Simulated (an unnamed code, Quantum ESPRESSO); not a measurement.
# Gate doping of 1T-ZrSeTe, 1 layer, part 2 of 7

Wanted: induced charge and band edges of 1T-ZrSeTe, 1 layer beside a charged plate.

Quantum ESPRESSO 7.5; plane-wave DFT, PBE, GBRV ultrasoft pseudopotentials; geometry by the unnamed code with PAW datasets.

So far: The starting structure; Relaxation with the unnamed code.

### 3. Self-consistent run: neutral sheet, no gate

The neutral sheet is the reference for densities and bands.

Level of this step: plane-wave DFT, PBE, GBRV ultrasoft pseudopotentials (Quantum ESPRESSO 7.5).

The input, g0.in:

```
&control
  prefix = 'g0'
  outdir = './out'
  pseudo_dir = './pseudo'
  calculation = 'scf'
  tprnfor = .true.
  tefield = .true.
  dipfield = .true.
/
&system
  ibrav = 0
  nat = 3
  ntyp = 3
  ecutwfc = 40
  ecutrho = 200
  occupations = 'smearing'
  smearing = 'fd'
  degauss = 0.004
  edir = 3
  emaxpos = 0.214368
  eopreg = 0.01
  eamp = 0.0
  nbnd = 18
/
&electrons
  conv_thr = 1e-07
  mixing_beta = 0.4
  electron_maxstep = 120
  mixing_mode = 'local-TF'
/
ATOMIC_SPECIES
  Te  127.6000  te_pbe_v1.uspp.F.UPF
  Zr  91.2240  zr_pbe_v1.uspp.F.UPF
  Se  78.9710  se_pbe_v1.uspp.F.UPF
CELL_PARAMETERS angstrom
  3.88877605562640 0.00000000000000 0.00000000000000
  -1.94438802781320 3.36777885380111 0.00000000000000
  0.00000000000000 0.00000000000000 25.62198496700000
ATOMIC_POSITIONS crystal
  Te  0.666666666667 0.333333333333 0.433514181138
  Zr  0.000000000000 -0.000000000000 0.507152289403
  Se  0.333333333333 0.666666666667 0.564929287259
K_POINTS automatic
  12 12 1 0 0 0
```

On the command line:

```bash
> OMP_NUM_THREADS=1 mpirun -n 4 pw.x -nk 4 -in g0.in > g0.out
```

Log:

```text
Program PWSCF v.7.5 starts
[citation notice left out]

     Parallel version (MPI & OpenMP), running on       4 processor cores
     Number of MPI processes:                 4
     Threads/MPI process:                     1

     MPI processes distributed on     1 nodes
[...]
Current dimensions of program PWSCF are:
     Max number of different atomic species (ntypx) = 10
     Max number of k-points (npk) =  40000
     Max angular momentum in pseudopotentials (lmaxx) =  4
     Presently no symmetry can be used with electric field

     K-points division:     npool     =       4
     Subspace diagonalization in iterative solution of the eigenvalue problem:
     a serial algorithm will be used

     G-vector sticks info
     --------------------
     sticks:   dense  smooth     PW     G-vecs:    dense   smooth      PW
     Sum         745     595    199               108349    77481   14241

     Using Slab Decomposition

     bravais-lattice index     =            0
     lattice parameter (alat)  =       7.3487  a.u.
     unit-cell volume          =    2264.4664 (a.u.)^3
     number of atoms/cell      =            3
     number of atomic types    =            3
     number of electrons       =        24.00
     number of Kohn-Sham states=           18
     kinetic-energy cutoff     =      40.0000  Ry
     charge density cutoff     =     200.0000  Ry
     scf convergence threshold =      1.0E-07
     mixing beta               =       0.4000
     number of iterations used =            8  local-TF  mixing
     Exchange-correlation= SLA  PW   PBE  PBE
                           (   1   4   3   4   0   0   0)

     celldm(1)=   7.348722  celldm(2)=   0.000000  celldm(3)=   0.000000
     celldm(4)=   0.000000  celldm(5)=   0.000000  celldm(6)=   0.000000

     crystal axes: (cart. coord. in units of alat)
               a(1) = (   1.000000   0.000000   0.000000 )
               a(2) = (  -0.500000   0.866025   0.000000 )
               a(3) = (   0.000000   0.000000   6.588702 )

     reciprocal axes: (cart. coord. in units 2 pi/alat)
               b(1) = (  1.000000  0.577350 -0.000000 )
               b(2) = (  0.000000  1.154701  0.000000 )
               b(3) = (  0.000000 -0.000000  0.151775 )

     PseudoPot. # 1 for Te read from file:
     ./pseudo/te_pbe_v1.uspp.F.UPF
     Pseudo is Ultrasoft + core correction, Zval =  6.0
     Generated by new atomic code, or converted to UPF format
     Using radial grid of  891 points,  5 beta functions with:
                l(1) =   0
                l(2) =   0
                l(3) =   1
                l(4) =   1
                l(5) =   2
     Q(r) pseudized with  6 coefficients,  rinner =    1.800   1.800   1.800
                                                       1.800   1.800

     PseudoPot. # 2 for Zr read from file:
     ./pseudo/zr_pbe_v1.uspp.F.UPF
     Pseudo is Ultrasoft + core correction, Zval = 12.0
     Generated by new atomic code, or converted to UPF format
     Using radial grid of  887 points,  6 beta functions with:
                l(1) =   0
                l(2) =   0
                l(3) =   1
                l(4) =   1
                l(5) =   2
                l(6) =   2
     Q(r) pseudized with  6 coefficients,  rinner =    1.200   1.200   1.200
                                                       1.200   1.200

     PseudoPot. # 3 for Se read from file:
     ./pseudo/se_pbe_v1.uspp.F.UPF
     Pseudo is Ultrasoft + core correction, Zval =  6.0
     Generated by new atomic code, or converted to UPF format
     Using radial grid of  877 points,  6 beta functions with:
                l(1) =   0
                l(2) =   0
                l(3) =   1
                l(4) =   1
                l(5) =   2
                l(6) =   2
     Q(r) pseudized with  8 coefficients,  rinner =    1.300   1.300   1.300
                                                       1.300   1.300

     atomic species   valence    mass     pseudopotential
     Te                6.00   127.60000     Te( 1.00)
     Zr               12.00    91.22400     Zr( 1.00)
     Se                6.00    78.97100     Se( 1.00)

     No symmetry found

   Cartesian axes

     site n.     atom                  positions (alat units)
         1        Te     tau(   1) = (   0.5000000   0.2886751   2.8562956  )
         2        Zr     tau(   2) = (   0.0000000   0.0000000   3.3414751  )
         3        Se     tau(   3) = (  -0.0000000   0.5773503   3.7221505  )

     number of k points=    74  Fermi-Dirac smearing, width (Ry)=  0.0040
                       cart. coord. in units 2pi/alat
        k(    1) = (   0.0000000   0.0000000   0.0000000), wk =   0.0138889
        k(    2) = (   0.0000000   0.0962250   0.0000000), wk =   0.0277778
        k(    3) = (   0.0000000   0.1924501   0.0000000), wk =   0.0277778
        k(    4) = (   0.0000000   0.2886751   0.0000000), wk =   0.0277778
        k(    5) = (   0.0000000   0.3849002   0.0000000), wk =   0.0277778
        k(    6) = (   0.0000000   0.4811252   0.0000000), wk =   0.0277778
        k(    7) = (   0.0000000  -0.5773503   0.0000000), wk =   0.0138889
        k(    8) = (   0.0833333   0.0481125   0.0000000), wk =   0.0277778
        k(    9) = (   0.0833333   0.1443376   0.0000000), wk =   0.0277778
        k(   10) = (   0.0833333   0.2405626   0.0000000), wk =   0.0277778
[...]
k(   74) = (  -0.5000000  -0.8660254   0.0000000), wk =   0.0138889

     Dense  grid:   108349 G-vectors     FFT dimensions: (  36,  36, 225)

     Smooth grid:    77481 G-vectors     FFT dimensions: (  30,  30, 200)

     Initial potential from superposition of free atoms

     starting charge      23.9976, renormalised to      24.0000

     negative rho (up, down):  5.993E-02 0.000E+00

     Adding external electric field

     Computed dipole along edir(3) :
        Dipole               -0.0001 Ry au,         -0.0003 Debye
        Dipole field         -0.0000 Ry au,

        Potential amp.        0.0001 Ry
        Total length         47.9343 bohr

     Starting wfcs are   21 randomized atomic wfcs

     Self-consistent Calculation

     iteration #  1     ecut=    40.00 Ry     beta= 0.40
     Davidson diagonalization with overlap
     ethr =  1.00E-02,  avg # of iterations =  3.7

[...]
total energy              =    -169.50262939 Ry
     estimated scf accuracy    <       0.00176708 Ry

     iteration #  7     ecut=    40.00 Ry     beta= 0.40
[...]
negative rho (up, down):  6.140E-02 0.000E+00

[...]
Dipole               -0.1757 Ry au,         -0.4465 Debye
[...]
total energy              =    -169.50261974 Ry
     estimated scf accuracy    <       0.00198053 Ry

     iteration #  8     ecut=    40.00 Ry     beta= 0.40
[...]
negative rho (up, down):  6.151E-02 0.000E+00

[...]
Dipole               -0.1038 Ry au,         -0.2637 Debye
[...]
total energy              =    -169.50226318 Ry
     estimated scf accuracy    <       0.00109965 Ry

     iteration #  9     ecut=    40.00 Ry     beta= 0.40
[...]
negative rho (up, down):  6.256E-02 0.000E+00

[...]
Dipole               -0.0599 Ry au,         -0.1522 Debye
[...]
total energy              =    -169.50228315 Ry
     estimated scf accuracy    <       0.00026990 Ry

     iteration # 10     ecut=    40.00 Ry     beta= 0.40
[...]
negative rho (up, down):  6.358E-02 0.000E+00

[...]
Dipole               -0.0342 Ry au,         -0.0870 Debye
[...]
total energy              =    -169.50230735 Ry
     estimated scf accuracy    <       0.00016426 Ry

     iteration # 11     ecut=    40.00 Ry     beta= 0.40
[...]
negative rho (up, down):  6.330E-02 0.000E+00

[...]
Dipole               -0.0286 Ry au,         -0.0728 Debye
[...]
total energy              =    -169.50230089 Ry
     estimated scf accuracy    <       0.00006602 Ry

     iteration # 12     ecut=    40.00 Ry     beta= 0.40
[...]
negative rho (up, down):  6.282E-02 0.000E+00

[...]
Dipole               -0.0104 Ry au,         -0.0264 Debye
[...]
total energy              =    -169.50229289 Ry
     estimated scf accuracy    <       0.00002290 Ry

     iteration # 13     ecut=    40.00 Ry     beta= 0.40
[...]
negative rho (up, down):  6.263E-02 0.000E+00

[...]
Dipole               -0.0074 Ry au,         -0.0189 Debye
[...]
total energy              =    -169.50229583 Ry
     estimated scf accuracy    <       0.00000870 Ry

     iteration # 14     ecut=    40.00 Ry     beta= 0.40
[...]
negative rho (up, down):  6.182E-02 0.000E+00

[...]
Dipole               -0.0057 Ry au,         -0.0145 Debye
[...]
total energy              =    -169.50229600 Ry
     estimated scf accuracy    <       0.00000521 Ry

     iteration # 15     ecut=    40.00 Ry     beta= 0.40
[...]
negative rho (up, down):  6.177E-02 0.000E+00

[...]
Dipole               -0.0055 Ry au,         -0.0139 Debye
[...]
total energy              =    -169.50229636 Ry
     estimated scf accuracy    <       0.00000037 Ry

     iteration # 16     ecut=    40.00 Ry     beta= 0.40
[...]
negative rho (up, down):  6.174E-02 0.000E+00

[...]
Dipole               -0.0059 Ry au,         -0.0149 Debye
[...]
total energy              =    -169.50229649 Ry
     estimated scf accuracy    <       0.00000011 Ry

     iteration # 17     ecut=    40.00 Ry     beta= 0.40
[...]
negative rho (up, down):  6.174E-02 0.000E+00

[...]
Dipole               -0.0061 Ry au,         -0.0154 Debye
[...]
End of self-consistent calculation

          k = 0.0000 0.0000 0.0000 (  9775 PWs)   bands (ev):

   -51.5480 -29.5636 -29.5083 -29.5083 -14.8748 -12.8917  -6.0588  -4.5172
    -4.5172  -3.3273  -1.5071  -1.5071  -1.0654  -1.0654  -0.5588   2.0208
     2.1816   2.1816

          k = 0.0000 0.0962 0.0000 (  9737 PWs)   bands (ev):

   -51.5474 -29.5616 -29.5175 -29.5103 -14.8368 -12.8534  -5.9773  -4.7279
    -4.4951  -3.1603  -2.2097  -1.8691  -0.9619  -0.6903  -0.3350   1.6923
     2.1127   2.3356

          k = 0.0000 0.1925 0.0000 (  9699 PWs)   bands (ev):

   -51.5459 -29.5569 -29.5417 -29.5159 -14.7344 -12.7392  -5.7533  -5.0935
    -4.4475  -3.3634  -2.8589  -2.2937  -1.0929  -0.2478  -0.0592   1.2718
     2.0123   2.8185

          k = 0.0000 0.2887 0.0000 (  9677 PWs)   bands (ev):

   -51.5438 -29.5781 -29.5469 -29.5234 -14.5989 -12.5566  -5.5846  -5.2749
    -4.4197  -4.3137  -2.9412  -2.5787  -1.3310   0.0357   0.1069   1.3850
     2.0258   3.3242

          k = 0.0000 0.3849 0.0000 (  9679 PWs)   bands (ev):

   -51.5417 -29.6116 -29.5394 -29.5310 -14.4699 -12.3331  -5.8792  -5.2184
    -4.7236  -4.4411  -3.2561  -2.7090  -1.5326   0.1830   0.3117   1.8667
     2.1338   3.3464

          k = 0.0000 0.4811 0.0000 (  9638 PWs)   bands (ev):

   -51.5401 -29.6362 -29.5365 -29.5337 -14.3804 -12.1339  -6.3048  -5.3180
    -4.5798  -4.4861  -3.5230  -2.7417  -1.6431   0.2725   0.5232   2.2281
     2.2730   3.0464

[...]
the Fermi energy is    -1.7209 ev

!    total energy              =    -169.50229644 Ry
     estimated scf accuracy    <       0.00000005 Ry
     smearing contrib. (-TS)   =      -0.00041449 Ry
     internal energy E=F+TS    =    -169.50188195 Ry

     The total energy is F=E-TS. E is the sum of the following terms:
     one-electron contribution =    -869.29628363 Ry
     hartree contribution      =     434.38570918 Ry
     xc contribution           =     -61.90963697 Ry
     ewald contribution        =     327.31832925 Ry
     electric field correction =       0.00000021 Ry

     convergence has been achieved in  17 iterations

     negative rho (up, down):  6.174E-02 0.000E+00

     Forces acting on atoms (cartesian axes, Ry/au):

     atom    1 type  1   force =    -0.00000003   -0.00000004    0.00008693
     atom    2 type  2   force =     0.00000017    0.00000007   -0.00019555
     atom    3 type  3   force =    -0.00000014   -0.00000003    0.00010862

     Total force =     0.000240     Total SCF correction =     0.000805
     SCF correction compared to forces is large: reduce conv_thr to get better values

[...]
=------------------------------------------------------------------------------=
   JOB DONE.
=------------------------------------------------------------------------------=
```

Read from the output:

```
free energy                          : -2306.1962 eV
energy at zero smearing              : -2306.1934 eV
Fermi energy                         : -1.721 eV
dipole along the normal              : -0.003206 e·Å
valence top, on the run's zero       : -1.507 eV
conduction bottom, on the run's zero : -1.680 eV
```

By band count these two levels touch or overlap: there is no gap, and they are no band edges.

The run needed 17 iterations to bring the estimated error under 1e-07 Ry.

### 4. Valence density

plot_num = 0 writes the valence density.

The input, g0.rho.in:

```
&inputpp
  prefix = 'g0'
  outdir = './out'
  filplot = 'g0.rho.dat'
  plot_num = 0
/
```

On the command line:

```bash
> OMP_NUM_THREADS=1 mpirun -n 4 pp.x -in g0.rho.in > g0.rho.out
```

Log:

```text
[banner, memory and clock lines left out]
Program POST-PROC v.7.5 starts

          URL

     ./out/g0.save/

     IMPORTANT: XC functional enforced from input :
     Exchange-correlation= PBE
                           (   1   4   3   4   0   0   0)
     Any further DFT definition will be discarded
     Please, verify this is what you really want

     negative rho (up, down):  6.174E-02 0.000E+00

     Adding external electric field

     Computed dipole along edir(3) :
        Dipole               -0.0061 Ry au,         -0.0154 Debye
        Dipole field         -0.0000 Ry au,

        Potential amp.        0.0032 Ry
        Total length         47.9343 bohr

     Calling punch_plot, plot_num =   0
     Writing data to file  g0.rho.dat
     Message from routine chdens:
     namelist plot not found or invalid, exiting
```

This step gave:

```
electrons by integration : 24.00 e
```

Mean over planes. Table of valence density, planar mean by z:

| z (Å) | valence density, planar mean (e/Å³) |
| --- | --- |
| 6 | 1.5e-6 |
| 8 | 3.7e-4 |
| 10 | 0.0923 |
| 12 | 0.257 |
| 14 | 0.327 |
| 16 | 0.0210 |
| 18 | 4.8e-5 |

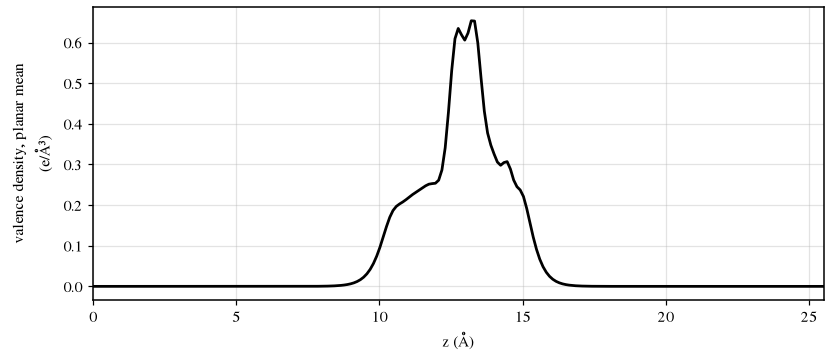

Valence density, planar mean, plotted against z.

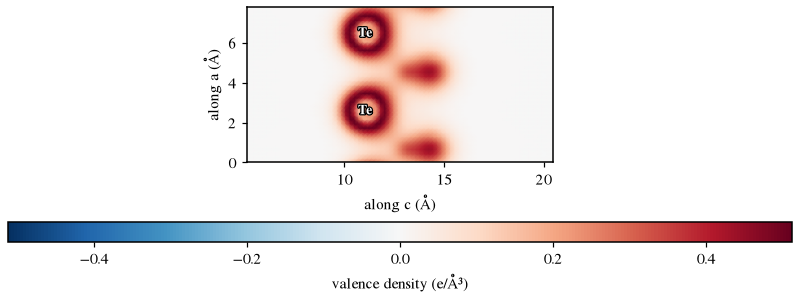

Valence density in the ca plane at fractional y = 0.333, with atoms of Te within 0.2 Å of it. It is the smooth field of the valence electrons, not physical close to the nuclei. The far vacuum is left out of the map.

### 5. Potential by pp.x

The neutral sheet's potential is written as the reference.

The input, g0.pot.in:

```
&inputpp
  prefix = 'g0'
  outdir = './out'
  filplot = 'g0.pot.dat'
  plot_num = 11
/
```

On the command line:

```bash
> OMP_NUM_THREADS=1 mpirun -n 4 pp.x -in g0.pot.in > g0.pot.out
```

[end of part 2 of 7]

[Logs are printed without paths, hosts, clocks, repeated set-up lines and the standing remarks that a program may print on its own settings, such as how far it seeks lower states.]

[Hosts, paths, dates, database ids (printed as entryN), source tags and the programs' standing remarks are cut or masked in the printed files.]

[Maps of the electrostatic potential energy from the unnamed code leave out the sawtooth potential of an applied field or a dipole correction, so their vacuum need not be flat; planar profiles and work functions include it.]
